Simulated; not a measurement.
# Si23H4O48 defect cell: relaxing the atoms and phonons

The task, for Si23H4O48 defect cell: 2 runs in a chain (relaxing the atoms and phonons).

Computed with an electronic-structure code (DFT r2SCAN, scalar-relativistic, plane waves, PAW, unless a step's input says otherwise).

**1. The starting structure**

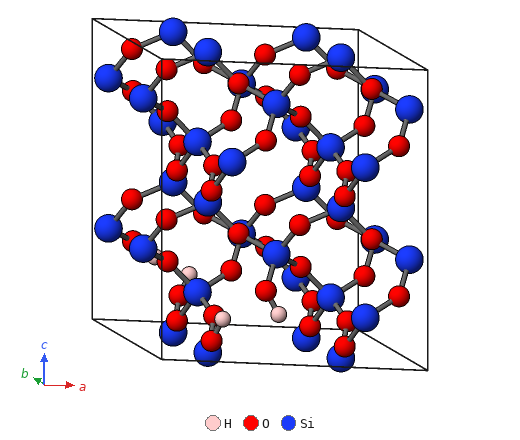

The starting structure, seen slightly off an axis (hydrogen pink, oxygen red, silicon blue). Atoms on the faces are drawn again on the opposite ones.

Structure file:

```cif
data_structure
_symmetry_space_group_name_H-M 'P 1'
_symmetry_Int_Tables_number 1
_cell_length_a 9.8316
_cell_length_b 9.8316
_cell_length_c 10.8182
_cell_angle_alpha 90.000
_cell_angle_beta 90.000
_cell_angle_gamma 120.000
_cell_volume 905.60
loop_
_atom_site_label
_atom_site_type_symbol
_atom_site_fract_x
_atom_site_fract_y
_atom_site_fract_z
_atom_site_occupancy
H1 H 0.24256 0.05026 0.13632 1
H2 H 0.22400 0.95472 0.22112 1
H3 H 0.35069 0.94756 0.16783 1
O1 O 0.29290 0.86600 0.10717 1
O2 O 0.42690 0.13400 0.22617 1
O3 O 0.13400 0.92690 0.27383 1
O4 O 0.20710 0.07310 0.05950 1
H4 H 0.47914 0.14962 0.14706 1
Si1 Si 0.00000 0.76515 0.33333 1
Si2 Si 0.50000 0.26515 0.33333 1
Si3 Si 0.23485 0.23485 0.00000 1
Si4 Si 0.23485 0.73485 0.00000 1
O5 O 0.07310 0.70710 0.94050 1
O6 O 0.36600 0.29290 0.39283 1
O7 O 0.29290 0.36600 0.10717 1
O8 O 0.92690 0.63400 0.22617 1
O9 O 0.57310 0.20710 0.94050 1
O10 O 0.36600 0.79290 0.39283 1
O11 O 0.07310 0.70710 0.44050 1
O12 O 0.36600 0.29290 0.89283 1
O13 O 0.57310 0.20710 0.44050 1
O14 O 0.36600 0.79290 0.89283 1
O15 O 0.63400 0.42690 0.27383 1
O16 O 0.20710 0.57310 0.05950 1
O17 O 0.07310 0.20710 0.94050 1
O18 O 0.86600 0.79290 0.39283 1
O19 O 0.79290 0.86600 0.10717 1
O20 O 0.92690 0.13400 0.22617 1
O21 O 0.63400 0.92690 0.27383 1
O22 O 0.70710 0.07310 0.05950 1
Si5 Si 0.00000 0.76515 0.83333 1
Si6 Si 0.50000 0.26515 0.83333 1
Si7 Si 0.23485 0.23485 0.50000 1
Si8 Si 0.23485 0.73485 0.50000 1
Si9 Si 0.50000 0.76515 0.33333 1
Si10 Si 0.73485 0.23485 0.00000 1
O23 O 0.13400 0.92690 0.77383 1
O24 O 0.20710 0.07310 0.55950 1
O25 O 0.07310 0.20710 0.44050 1
O26 O 0.86600 0.79290 0.89283 1
O27 O 0.79290 0.36600 0.10717 1
O28 O 0.42690 0.63400 0.22617 1
Si11 Si 0.00000 0.26515 0.33333 1
Si12 Si 0.73485 0.73485 0.00000 1
Si13 Si 0.26515 0.50000 0.16667 1
Si14 Si 0.76515 0.00000 0.16667 1
Si15 Si 0.76515 0.50000 0.16667 1
O29 O 0.29290 0.86600 0.60717 1
O30 O 0.42690 0.13400 0.72617 1
O31 O 0.13400 0.42690 0.27383 1
O32 O 0.70710 0.57310 0.05950 1
Si16 Si 0.50000 0.76515 0.83333 1
Si17 Si 0.73485 0.23485 0.50000 1
Si18 Si 0.26515 0.00000 0.66667 1
O33 O 0.57310 0.70710 0.94050 1
O34 O 0.86600 0.29290 0.39283 1
Si19 Si 0.00000 0.26515 0.83333 1
Si20 Si 0.73485 0.73485 0.50000 1
O35 O 0.63400 0.42690 0.77383 1
O36 O 0.20710 0.57310 0.55950 1
O37 O 0.63400 0.92690 0.77383 1
O38 O 0.70710 0.07310 0.55950 1
O39 O 0.29290 0.36600 0.60717 1
O40 O 0.92690 0.63400 0.72617 1
O41 O 0.57310 0.70710 0.44050 1
O42 O 0.86600 0.29290 0.89283 1
O43 O 0.79290 0.86600 0.60717 1
O44 O 0.92690 0.13400 0.72617 1
O45 O 0.13400 0.42690 0.77383 1
O46 O 0.70710 0.57310 0.55950 1
O47 O 0.79290 0.36600 0.60717 1
O48 O 0.42690 0.63400 0.72617 1
Si21 Si 0.26515 0.50000 0.66667 1
Si22 Si 0.76515 0.00000 0.66667 1
Si23 Si 0.76515 0.50000 0.66667 1
```

**2. Relaxing the atoms: Si23H4O48 defect cell, no spin**

input.yaml

```yaml
crystal:
  lattice:
    - [9.8316, 0.0, 0.0]
    - [-4.9158, 8.51441536, 0.0]
    - [0.0, 0.0, 10.8182]
  atoms:
    - { symbol: H, position: [0.24256178, 0.05026404, 0.1363207] }
    - { symbol: H, position: [0.22399726, 0.9547201, 0.22112007] }
    - { symbol: H, position: [0.35069258, 0.94756344, 0.16782719] }
    - { symbol: O, position: [0.2929, 0.866, 0.10716667] }
    - { symbol: O, position: [0.4269, 0.134, 0.22616667] }
    - { symbol: O, position: [0.134, 0.9269, 0.27383333] }
    - { symbol: O, position: [0.2071, 0.0731, 0.0595] }
    - { symbol: H, position: [0.47914341, 0.14962475, 0.14705983] }
    - { symbol: Si, position: [0.0, 0.76515, 0.33333333] }
    - { symbol: Si, position: [0.5, 0.26515, 0.33333333] }
    - { symbol: Si, position: [0.23485, 0.23485, 0.0] }
    - { symbol: Si, position: [0.23485, 0.73485, 0.0] }
    - { symbol: O, position: [0.0731, 0.7071, 0.9405] }
    - { symbol: O, position: [0.366, 0.2929, 0.39283333] }
    - { symbol: O, position: [0.2929, 0.366, 0.10716667] }
    - { symbol: O, position: [0.9269, 0.634, 0.22616667] }
    - { symbol: O, position: [0.5731, 0.2071, 0.9405] }
    - { symbol: O, position: [0.366, 0.7929, 0.39283333] }
    - { symbol: O, position: [0.0731, 0.7071, 0.4405] }
    - { symbol: O, position: [0.366, 0.2929, 0.89283333] }
    - { symbol: O, position: [0.5731, 0.2071, 0.4405] }
    - { symbol: O, position: [0.366, 0.7929, 0.89283333] }
    - { symbol: O, position: [0.634, 0.4269, 0.27383333] }
    - { symbol: O, position: [0.2071, 0.5731, 0.0595] }
    - { symbol: O, position: [0.0731, 0.2071, 0.9405] }
    - { symbol: O, position: [0.866, 0.7929, 0.39283333] }
    - { symbol: O, position: [0.7929, 0.866, 0.10716667] }
    - { symbol: O, position: [0.9269, 0.134, 0.22616667] }
    - { symbol: O, position: [0.634, 0.9269, 0.27383333] }
    - { symbol: O, position: [0.7071, 0.0731, 0.0595] }
    - { symbol: Si, position: [0.0, 0.76515, 0.83333333] }
    - { symbol: Si, position: [0.5, 0.26515, 0.83333333] }
    - { symbol: Si, position: [0.23485, 0.23485, 0.5] }
    - { symbol: Si, position: [0.23485, 0.73485, 0.5] }
    - { symbol: Si, position: [0.5, 0.76515, 0.33333333] }
    - { symbol: Si, position: [0.73485, 0.23485, 0.0] }
    - { symbol: O, position: [0.134, 0.9269, 0.77383333] }
    - { symbol: O, position: [0.2071, 0.0731, 0.5595] }
    - { symbol: O, position: [0.0731, 0.2071, 0.4405] }
    - { symbol: O, position: [0.866, 0.7929, 0.89283333] }
    - { symbol: O, position: [0.7929, 0.366, 0.10716667] }
    - { symbol: O, position: [0.4269, 0.634, 0.22616667] }
    - { symbol: Si, position: [0.0, 0.26515, 0.33333333] }
    - { symbol: Si, position: [0.73485, 0.73485, 0.0] }
    - { symbol: Si, position: [0.26515, 0.5, 0.16666667] }
    - { symbol: Si, position: [0.76515, 0.0, 0.16666667] }
    - { symbol: Si, position: [0.76515, 0.5, 0.16666667] }
    - { symbol: O, position: [0.2929, 0.866, 0.60716667] }
    - { symbol: O, position: [0.4269, 0.134, 0.72616667] }
    - { symbol: O, position: [0.134, 0.4269, 0.27383333] }
    - { symbol: O, position: [0.7071, 0.5731, 0.0595] }
    - { symbol: Si, position: [0.5, 0.76515, 0.83333333] }
    - { symbol: Si, position: [0.73485, 0.23485, 0.5] }
    - { symbol: Si, position: [0.26515, 0.0, 0.66666667] }
    - { symbol: O, position: [0.5731, 0.7071, 0.9405] }
    - { symbol: O, position: [0.866, 0.2929, 0.39283333] }
    - { symbol: Si, position: [0.0, 0.26515, 0.83333333] }
    - { symbol: Si, position: [0.73485, 0.73485, 0.5] }
    - { symbol: O, position: [0.634, 0.4269, 0.77383333] }
    - { symbol: O, position: [0.2071, 0.5731, 0.5595] }
    - { symbol: O, position: [0.634, 0.9269, 0.77383333] }
    - { symbol: O, position: [0.7071, 0.0731, 0.5595] }
    - { symbol: O, position: [0.2929, 0.366, 0.60716667] }
    - { symbol: O, position: [0.9269, 0.634, 0.72616667] }
    - { symbol: O, position: [0.5731, 0.7071, 0.4405] }
    - { symbol: O, position: [0.866, 0.2929, 0.89283333] }
    - { symbol: O, position: [0.7929, 0.866, 0.60716667] }
    - { symbol: O, position: [0.9269, 0.134, 0.72616667] }
    - { symbol: O, position: [0.134, 0.4269, 0.77383333] }
    - { symbol: O, position: [0.7071, 0.5731, 0.5595] }
    - { symbol: O, position: [0.7929, 0.366, 0.60716667] }
    - { symbol: O, position: [0.4269, 0.634, 0.72616667] }
    - { symbol: Si, position: [0.26515, 0.5, 0.66666667] }
    - { symbol: Si, position: [0.76515, 0.0, 0.66666667] }
    - { symbol: Si, position: [0.76515, 0.5, 0.66666667] }
scf:
  occupations: { method: fixed }
output:
  forces: true
  stress: false
  eigenvalues: true
kpoints:
  mp_grid: { grid: [1, 1, 1] }
hamiltonian:
  xc: r2scan
relax:
  f_tol: 0.01
  max_steps: 120
```

Command:

```
dft run input.yaml --threads 8 --pin off --max-ram 18432MiB --backend cpu --events-out ev --progress --plain --runs-dir out
```

The program printed:

```text
Warning: RAYON_NUM_THREADS=8 ignored (pool sized by the plan → 8); use --threads N
Engine: dft, x86_64-unknown-linux-gnu
Pseudopotentials: kind: paw
Pseudopotential: H, paw, valence charge 1, recommended cutoff 500 eV (meta_gga), H.paw
Pseudopotential: O, paw, valence charge 6, recommended cutoff 500 eV (meta_gga), O.paw
Pseudopotential: Si, paw, valence charge 4, recommended cutoff 500 eV (meta_gga), Si.paw
Functional definition: r2SCAN
  parameter k0 = 0.174
  parameter k1 = 0.065
  parameter a1 = 4.9479
  exchange = r2scan_x(k0 = k0, k1 = k1, a1 = a1)
  correlation = r2scan_c
Crystal: 75 atoms, lattice volume = 905.595 Å³
Basis set: ecut = 500 eV, 22965 PW (Γ), exchange–correlation on 288×288×320 points (64 copies of the dense FFT grid, shifted against one another)
Bands: 267, of which v1, the nominal top of the filled ones, is band 192 counted from 1 (191 counted from 0)
Symmetry: 1 space group operations
Space group: P1 (ITA 1), of the structure as read, at distance tolerance 9.7e-5 Å
k-points: 1
Non-local potential: H, projectors of the file, l = 0: 2, l = 1: 1
Non-local potential: O, projectors of the file, l = 0: 2, l = 1: 2, l = 2: 1
Non-local potential: Si, projectors of the file, l = 0: 2, l = 1: 2, l = 2: 2
PAW form: soft (Blöchl's): semilocal exchange-correlation on the pseudo side does not see the compensation charge
PAW frozen core: O, regenerated for the run's functional (the file was generated under x = pbe(κ = 0.804, μ = 0.2195149727645171), c = pbe(β = 0.06672455060314922))
PAW frozen core: Si, regenerated for the run's functional (the file was generated under x = pbe(κ = 0.804, μ = 0.2195149727645171), c = pbe(β = 0.06672455060314922))
PAW one-centre angular grid: H, 302 points (default); XC on 160 Gauss nodes
PAW one-centre angular grid: O, 302 points (default); XC on 160 Gauss nodes
PAW one-centre angular grid: Si, 302 points (default); XC on 160 Gauss nodes
Initial density: superposition of atomic densities (neutral atoms: chi_scale 0, normalization atom), corrected by the library's trained network
Initial wavefunctions: pseudopotential atomic-orbital guess
Functional: x = r2scan, c = r2scan; τ floored in thin density (d = 2e-4 eV/Å³)
SCF iter   1: F=—  HF=-42139.267174 eV  |F-HF|=—  |Δ(HF+E_count)|=         —  Δρ=7.17e-3  dr2=4.66e-1  dr2_τ=6.46e0  ethr=1.77e-3  ⟨swp⟩=5.0  Hψ=1076  notcnv=0  defer=72
preconditioner: auto → Resta (q_TF=auto, 2.365 Å⁻¹)  ε∞=2.7  [insulator: Δε(μ)=6.022 eV  Ē_g=18.340 eV  n_scr=212 (ndim 8)  ℏωp=24.2 eV  f_vac=0.112  ε∞_Penn≈2.7]
SCF iter   2: F=—  HF=-42141.158542 eV  |F-HF|=—  |Δ(HF+E_count)|=    1.89e0  Δρ=4.76e-3  dr2=1.46e-1  dr2_τ=9.84e-3  ethr=1.21e-4  ⟨swp⟩=3.0  Hψ=510  notcnv=0  defer=73
SCF iter   3: F=—  HF=-42141.134422 eV  |F-HF|=—  |Δ(HF+E_count)|=   2.41e-2  Δρ=7.59e-4  dr2=4.06e-3  dr2_τ=1.62e-3  ethr=3.79e-5  ⟨swp⟩=2.0  Hψ=346  notcnv=0  defer=73
SCF iter   4: F=—  HF=-42141.134818 eV  |F-HF|=—  |Δ(HF+E_count)|=   3.97e-4  Δρ=3.28e-4  dr2=6.06e-4  dr2_τ=7.63e-5  ethr=1.06e-6  ⟨swp⟩=2.0  Hψ=394  notcnv=0  defer=73
SCF iter   5: F=—  HF=-42141.135881 eV  |F-HF|=—  |Δ(HF+E_count)|=   1.06e-3  Δρ=9.27e-5  dr2=6.08e-5  dr2_τ=8.84e-6  ethr=1.58e-7  ⟨swp⟩=2.0  Hψ=459  notcnv=0  defer=71
SCF iter   6: F=—  HF=-42141.135895 eV  |F-HF|=—  |Δ(HF+E_count)|=   1.46e-5  Δρ=3.28e-5  dr2=1.07e-5  dr2_τ=5.72e-7  ethr=1.58e-8  ⟨swp⟩=2.0  Hψ=392  notcnv=0  defer=72
SCF iter   7: F=-42141.135897 eV  HF=-42141.135898 eV  |F-HF|=2.58e-7  |Δ(HF+E_count)|=   2.14e-6  Δρ=1.20e-5  dr2=1.12e-6  dr2_τ=1.42e-7  ethr=6.51e-10  ⟨swp⟩=20.0  Hψ=2087  notcnv=0
SCF 1 converged in 7 iterations: F = -42141.135897 eV  dr2 = 1.12e-6
relax step   1: F+E_penalty+E_count = -42141.13589728 eV  Δ(F+E_penalty+E_count) = +0.000e0 eV  max|allowed force component| = 1.841e0 eV/Å  Δτ_max = 0.0000 Å  (7 SCF iters, dr2 threshold 2.50e-6 eV, accepted)
[... from here on, the SCF cycles and remarks between the steps are left out, and one step in 5 is shown ...]
[... 134 lines left out ...]
    - { symbol: O, position: [0.6446477731181299, 0.44249787519319195, 0.2814126970223762] }
    - { symbol: O, position: [0.2021422996085423, 0.5637767604280971, 0.05633797762927365] }
    - { symbol: O, position: [0.06818451915214109, 0.21139673979628923, 0.9427974199513662] }
    - { symbol: O, position: [0.8657363128727782, 0.7922520076233579, 0.39206198926434904] }
    - { symbol: O, position: [0.7975487397487009, 0.8712012946342945, 0.10600843616915316] }
    - { symbol: O, position: [0.9288809636137737, 0.13709329793590577, 0.22485563146569842] }
    - { symbol: O, position: [0.6354070872598304, 0.9275889723582675, 0.2747563954811107] }
    - { symbol: O, position: [0.7033911132137456, 0.07380666630580289, 0.060570782578384615] }
    - { symbol: Si, position: [0.004692866732691592, 0.7674092585218066, 0.8366645029850917] }
    - { symbol: Si, position: [0.49864964397737255, 0.26500669431242674, 0.8336549698518203] }
    - { symbol: Si, position: [0.23715129907763433, 0.23236132823764227, 0.4980725030698294] }
    - { symbol: Si, position: [0.2359160509693689, 0.7324881301014187, 0.50094720436737] }
    - { symbol: Si, position: [0.500255776477427, 0.7643487570610294, 0.33297929925987874] }
    - { symbol: Si, position: [0.7333059553702077, 0.23777299341864006, 0.001802229637464892] }
    - { symbol: O, position: [0.13640129226329273, 0.9278715886459854, 0.7731990758740285] }
    - { symbol: O, position: [0.2112748277341335, 0.0705249617862055, 0.5569298049304535] }
    - { symbol: O, position: [0.07371675722737583, 0.20343512689513468, 0.43984898679533263] }
    - { symbol: O, position: [0.8692746375947507, 0.7961842509866897, 0.8931289594764932] }
    - { symbol: O, position: [0.7938718038602202, 0.3680650787848848, 0.10996347743683488] }
    - { symbol: O, position: [0.429624970111522, 0.6343144254062456, 0.22414697723333873] }
    - { symbol: Si, position: [0.0026236991810477395, 0.26631066071020687, 0.33428814085309755] }
    - { symbol: Si, position: [0.737580505099835, 0.7371498017307894, 0.0002712617979658798] }
    - { symbol: Si, position: [0.26653229327305383, 0.4991805214965597, 0.16621947699057144] }
    - { symbol: Si, position: [0.765753994613096, 0.0023363773646345606, 0.1669532777591535] }
    - { symbol: Si, position: [0.770871432748053, 0.5056626717692023, 0.16962802686582076] }
    - { symbol: O, position: [0.2965442608451798, 0.8632688901106269, 0.60916376540076] }
    - { symbol: O, position: [0.4306945683579398, 0.13351434952304242, 0.7261105546308265] }
    - { symbol: O, position: [0.13779857370320722, 0.428602619692536, 0.27571552974671215] }
    - { symbol: O, position: [0.7104881046269298, 0.5762488083708249, 0.06149310291029507] }
    - { symbol: Si, position: [0.5012469834540243, 0.7627717794950738, 0.8316300607980647] }
    - { symbol: Si, position: [0.7369056744843554, 0.2367144237338267, 0.5009830697481759] }
    - { symbol: Si, position: [0.26852694194328447, -0.0011856252049790576, 0.6661903251843434] }
    - { symbol: O, position: [0.5743638833155542, 0.7069661009367426, 0.9410540044998528] }
    - { symbol: O, position: [0.869884330995866, 0.2958361307064443, 0.39463737923321685] }
    - { symbol: Si, position: [-0.0026917098998757993, 0.2688357696446677, 0.8329988453628071] }
    - { symbol: Si, position: [0.735576174356776, 0.7346070028339722, 0.5004258598200056] }
    - { symbol: O, position: [0.6345299552631196, 0.42792952568091003, 0.7763381678311297] }
    - { symbol: O, position: [0.20930288124277285, 0.5696513838974933, 0.5579451426470065] }
    - { symbol: O, position: [0.6342362498342757, 0.9262268111801432, 0.7731565722253944] }
    - { symbol: O, position: [0.7059524222580882, 0.07251212518451748, 0.5586736488830847] }
    - { symbol: O, position: [0.2928878812355182, 0.36102904984966144, 0.6080100248756904] }
    - { symbol: O, position: [0.9305776239310998, 0.6318545597938909, 0.7319625546537191] }
    - { symbol: O, position: [0.5725991494844876, 0.7053383070763904, 0.44100556025085513] }
    - { symbol: O, position: [0.8620070510320513, 0.29614522929585635, 0.8919095217232238] }
    - { symbol: O, position: [0.7960744411327518, 0.8681479947123375, 0.6064563690265558] }
    - { symbol: O, position: [0.926689544518862, 0.1365247599383132, 0.7261870148165017] }
    - { symbol: O, position: [0.13441062253062164, 0.429392710512576, 0.7735418458630812] }
    - { symbol: O, position: [0.7103572897133217, 0.5747341521543541, 0.56273423246885] }
    - { symbol: O, position: [0.7953843336718064, 0.3663075923240285, 0.6099971366310929] }
    - { symbol: O, position: [0.43056900266127085, 0.6299556768295035, 0.7251598298763854] }
    - { symbol: Si, position: [0.26674802034772876, 0.49706533192627333, 0.6661935227569054] }
    - { symbol: Si, position: [0.7658156265557026, 0.0007860951516950265, 0.6659548083133106] }
    - { symbol: Si, position: [0.7680799912161818, 0.5008854817138305, 0.670119328460356] }
```

Run time: 2.7 min. Hardware: 8 threads of Intel Xeon Platinum 8259CL at 2.50GHz (Skylake/Cascade Lake), shared host; peak memory 2.5 GiB.

The steps of the relaxation:

| step | E - E(step 1) (eV/cell) | largest force component (eV/Å) |
| --- | --- | --- |
| 1 | 0.0000 | 1.8408 |
| 2 | -0.8675 | 0.8876 |
| 3 | -1.3348 | 0.6908 |
| 4 | -1.6236 | 0.6656 |
| 5 | -1.8632 | 0.4277 |
| 6 | -1.9723 | 0.4588 |
| 7 | -2.0341 | 0.6957 |
| 8 | -2.1062 | 0.3501 |
| 9 | -2.1385 | 0.1619 |
| 10 | -2.1335 | 0.2164 |
| 11 | -2.1423 | 0.2807 |
| 12 | -2.1442 | 0.0327 |
| 13 | -2.1443 | 0.0325 |
| 14 | -2.1447 | 0.0369 |
| 15 | -2.1447 | 0.0263 |
| 16 | -2.1448 | 0.0074 |
| 17 | -2.1448 | 0.0074 |

Step 1 is the start. Step 10 was tried and not accepted.

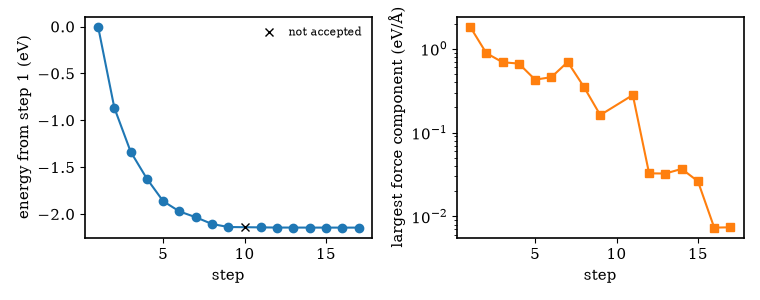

Energy and largest force along the relaxation.

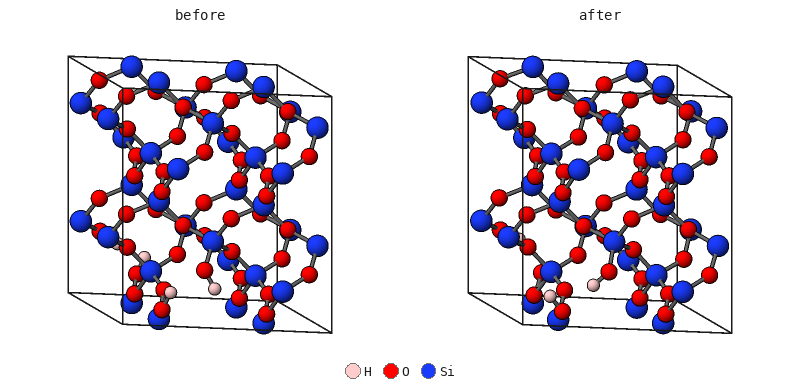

The structure before (left) and after (right) the relaxation, drawn at the same scale.

(Continued in part 2 of 2.)
